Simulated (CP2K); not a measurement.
# C2H3F3Se (SMILES C[Se]C(F)(F)F): GFN0-xTB

What is the energy change on altering one bond length of C2H3F3Se at GFN0-xTB? The job is set up through an ASE script.

The calculation is run with CP2K 2026.2.

4 further runs of the same task are left out: 4 set aside as unsound or not needed.

## 1. The system as given

C2H3F3Se: 9 atoms, total charge 0, spin state singlet. SMILES: `C[Se]C(F)(F)F`. The shape is that of a PBE0-D4/def2-TZVP optimisation.

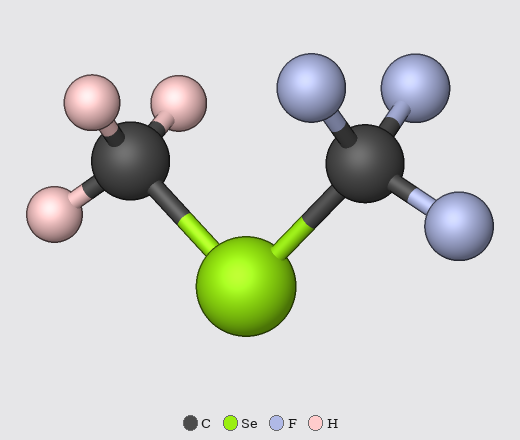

Viewed from a chosen angle; carbon dark grey, selenium green, fluorine light blue, hydrogen pink.

## 2. Energy and forces at GFN0-xTB

The input, cp2k_ase.py:

```python
import numpy as np
from ase import Atoms
from ase.calculators.cp2k import CP2K

atoms = Atoms(['C', 'Se', 'C', 'F', 'F', 'F', 'H', 'H', 'H'],
              positions=[(-0.293700, -1.171200, 0.841600),
                         (1.297700, -0.376800, 0.064000),
                         (0.360600, 1.097000, -0.808700),
                         (-0.543900, 0.675700, -1.696700),
                         (1.252000, 1.847900, -1.452400),
                         (-0.288600, 1.877700, 0.059100),
                         (0.051000, -2.043600, 1.395200),
                         (-0.979000, -1.483400, 0.056900),
                         (-0.767700, -0.469400, 1.524000)])
atoms.set_cell([10.3, 11.9, 11.2])
atoms.center()
inp = """
&FORCE_EVAL
  METHOD Quickstep
  &DFT
    # Quickstep
    &QS
      METHOD XTB
      EPS_DEFAULT 1.0E-10
      &XTB
        GFN_TYPE 0
        CHECK_ATOMIC_CHARGES F
      &END XTB
    &END QS
    # cluster boundary conditions
    &POISSON
      PERIODIC NONE
      POISSON_SOLVER ANALYTIC
    &END POISSON
    # self-consistent field
    &SCF
      SCF_GUESS ATOMIC
      EPS_SCF 1.0E-07
      MAX_SCF 150
      ADDED_MOS 8
      &DIAGONALIZATION
        ALGORITHM STANDARD
      &END DIAGONALIZATION
      &MIXING
        METHOD DIRECT_P_MIXING
        ALPHA 0.4
      &END MIXING
    &END SCF
    &PRINT
      &MOMENTS
        PERIODIC F
        REFERENCE COM
        MAX_MOMENT 1
      &END MOMENTS
      &MO ON
        ENERGIES T
        OCCUPATION_NUMBERS T
        NDIGITS 6
        &EACH
          QS_SCF 0
        &END EACH
        ADD_LAST NUMERIC
      &END MO
      &HIRSHFELD OFF
      &END HIRSHFELD
    &END PRINT
  &END DFT
  &SUBSYS
  &END SUBSYS
&END FORCE_EVAL
"""
calc = CP2K(command="cp2k.psmp -s", label="qs", inp=inp, basis_set=None, basis_set_file=None, potential_file=None, pseudo_potential=None, xc=None, cutoff=None, max_scf=None, charge=None, uks=False,
            force_eval_method=None, print_level="LOW", poisson_solver=None, stress_tensor=False)
atoms.calc = calc
print("E / eV:", round(atoms.get_potential_energy(), 6))
forces = atoms.get_forces()
print(np.array2string(forces, precision=5, suppress_small=True))
print("largest force / (eV/A): %.4f" % np.linalg.norm(forces, axis=1).max())
```

Run with:

```
OMP_NUM_THREADS=1 python cp2k_ase.py
```

Output:

```text
E / eV: -564.237742
[[ 0.14543 -0.15101  0.0855 ]
 [ 0.15119 -0.18472  0.10392]
 [-0.12662  0.01314  0.00797]
 [-0.10941 -0.15759 -0.13257]
 [ 0.1944   0.29121 -0.2277 ]
 [-0.05986  0.07798  0.21275]
 [-0.17537  0.04738 -0.00886]
 [ 0.00328  0.09337  0.06936]
 [-0.02305 -0.02975 -0.11037]]
largest force / (eV/A): 0.4177
```

qs.out (excerpt; [...] marks lines left out):

```text
CP2K| version string:                                       CP2K version 2026.2
[...]
 GLOBAL| Method name                                                        CP2K
[...]
 GLOBAL| Run type                                                   ENERGY_FORCE
[...]
 *** WARNING in qs_kind_types.F:2330 :: Information provided in the input ***
 *** file regarding BASIS for KIND <C> will be ignored!                   ***
 *** WARNING in qs_kind_types.F:2330 :: Information provided in the input ***
 *** file regarding BASIS for KIND <Se> will be ignored!                  ***
 *** WARNING in qs_kind_types.F:2330 :: Information provided in the input ***
 *** file regarding BASIS for KIND <F> will be ignored!                   ***
 *** WARNING in qs_kind_types.F:2330 :: Information provided in the input ***
 *** file regarding BASIS for KIND <H> will be ignored!                   ***
[...]
                             - Atoms:                                          9
[...]
                             - Spherical basis functions:                     35
[...]
 Number of electrons:                                                         38
[...]
 TB_DIPOLE| Moment [Debye]         -0.99973668      -0.75278847       0.66348048
 TB_DIPOLE| Derivative [a.u.]       0.00000000       0.00000000       0.00000000
[...]
 ENERGY| Total FORCE_EVAL ( QS ) energy [hartree]            -20.735356370618533
[...]
```

It took 1.4 s on 1 thread of Arm Neoverse N1, shared host; peak memory 0.14 GiB.

## 3. The distorted shape, same level

The input, run.py:

```python
import numpy as np
from ase import Atoms
from ase.calculators.cp2k import CP2K

atoms = Atoms(['C', 'Se', 'C', 'F', 'F', 'F', 'H', 'H', 'H'],
              positions=[(-0.611940, -1.330060, 0.997100),
                         (1.297700, -0.376800, 0.064000),
                         (0.360600, 1.097000, -0.808700),
                         (-0.543900, 0.675700, -1.696700),
                         (1.252000, 1.847900, -1.452400),
                         (-0.288600, 1.877700, 0.059100),
                         (-0.267240, -2.202460, 1.550700),
                         (-1.297240, -1.642260, 0.212400),
                         (-1.085940, -0.628260, 1.679500)])
atoms.set_cell([10.6, 12.1, 11.4])
atoms.center()
cp2k_input = """
&FORCE_EVAL
 METHOD QS
 &DFT
  # Quickstep
  &QS
   METHOD XTB
   EPS_DEFAULT 1.0E-10
   &XTB
    GFN_TYPE 0
    CHECK_ATOMIC_CHARGES F
   &END XTB
  &END QS
  # isolated system
  &POISSON
   PERIODIC NONE
   POISSON_SOLVER ANALYTIC
  &END POISSON
  # self-consistent field
  &SCF
   SCF_GUESS ATOMIC
   EPS_SCF 1.0E-07
   MAX_SCF 150
   ADDED_MOS 8
   &DIAGONALIZATION
    ALGORITHM STANDARD
   &END DIAGONALIZATION
   &MIXING
    METHOD DIRECT_P_MIXING
    ALPHA 0.4
   &END MIXING
  &END SCF
  &PRINT
   &MOMENTS
    PERIODIC F
    REFERENCE COM
    MAX_MOMENT 1
   &END MOMENTS
   &MO ON
    ENERGIES T
    OCCUPATION_NUMBERS T
    NDIGITS 6
    &EACH
     QS_SCF 0
    &END EACH
    ADD_LAST NUMERIC
   &END MO
   &HIRSHFELD OFF
   &END HIRSHFELD
  &END PRINT
 &END DFT
 # structure
 &SUBSYS
 &END SUBSYS
&END FORCE_EVAL
"""
calc = CP2K(command="cp2k.psmp -s", label="job", inp=cp2k_input, basis_set=None, basis_set_file=None, potential_file=None, pseudo_potential=None, xc=None, cutoff=None, max_scf=None, charge=None, uks=False,
            force_eval_method=None, print_level="LOW", poisson_solver=None, stress_tensor=False)
atoms.calc = calc
e = atoms.get_potential_energy()
f = atoms.get_forces()
print(f"energy = {e:.6f} eV")
print("forces (eV/angstrom):")
for s, v in zip(atoms.get_chemical_symbols(), f):
    print(f"{s:2s} {v[0]:10.5f} {v[1]:10.5f} {v[2]:10.5f}")
```

Run with:

```
OMP_NUM_THREADS=1 python run.py
```

Output:

```text
energy = -563.571142 eV
forces (eV/angstrom):
C     1.03796    0.28034   -0.34056
Se   -1.81479   -1.28367    1.14501
C    -0.26069    0.10819   -0.03733
F    -0.07657   -0.12932   -0.12537
F     0.18161    0.22345   -0.17945
F    -0.03329    0.07797    0.17773
H     0.23143    0.24565   -0.20437
H     0.38119    0.30364   -0.12308
H     0.35316    0.17374   -0.31259
```

job.out (excerpt; [...] marks lines left out):

```text
CP2K| version string:                                       CP2K version 2026.2
[...]
 GLOBAL| Method name                                                        CP2K
[...]
 GLOBAL| Run type                                                   ENERGY_FORCE
[...]
 *** WARNING in qs_kind_types.F:2330 :: Information provided in the input ***
 *** file regarding BASIS for KIND <C> will be ignored!                   ***
 *** WARNING in qs_kind_types.F:2330 :: Information provided in the input ***
 *** file regarding BASIS for KIND <Se> will be ignored!                  ***
 *** WARNING in qs_kind_types.F:2330 :: Information provided in the input ***
 *** file regarding BASIS for KIND <F> will be ignored!                   ***
 *** WARNING in qs_kind_types.F:2330 :: Information provided in the input ***
 *** file regarding BASIS for KIND <H> will be ignored!                   ***
[...]
                             - Atoms:                                          9
[...]
                             - Spherical basis functions:                     35
[...]
 Number of electrons:                                                         38
[...]
 TB_DIPOLE| Moment [Debye]         -1.20239452      -0.63498262       0.61184170
 TB_DIPOLE| Derivative [a.u.]       0.00000000       0.00000000       0.00000000
[...]
 ENERGY| Total FORCE_EVAL ( QS ) energy [hartree]            -20.710859280970610
[...]
```

It took 1.4 s on 1 thread of Arm Neoverse N1, shared host; peak memory 0.14 GiB.

## 4. Summary of results

At GFN0-xTB:

| quantity | value |
| --- | --- |
| first shape: total energy | -20.73536 Eh |
| first shape: dipole moment (from atomic charges alone) | 1.42 D |
| first shape: HOMO energy | -10.94 eV |
| first shape: LUMO energy | -6.73 eV |
| first shape: HOMO–LUMO gap | 4.21 eV |
| first shape: dispersion energy | -5.68 kJ/mol |
| distorted shape: total energy | -20.71086 Eh |
| distorted shape: dipole moment (from atomic charges alone) | 1.49 D |
| distorted shape: HOMO energy | -11.07 eV |
| distorted shape: LUMO energy | -8.53 eV |
| distorted shape: HOMO–LUMO gap | 2.53 eV |
| distorted shape: dispersion energy | -5.51 kJ/mol |
| energy change with the C1–Se2 bond stretched from 1.941 to 2.329 Å | 0.667 eV |

With the C1–Se2 bond stretched from 1.941 to 2.329 Å the energy rises by 0.67 eV (64.3 kJ/mol). The first shape isn't relaxed at this level, so the change isn't measured from a minimum. The dipole (first shape) comes from point charges on the atoms alone, without atomic dipoles, so it is partial. The dipole (distorted shape) comes from point charges on the atoms alone, without atomic dipoles, so it is partial.
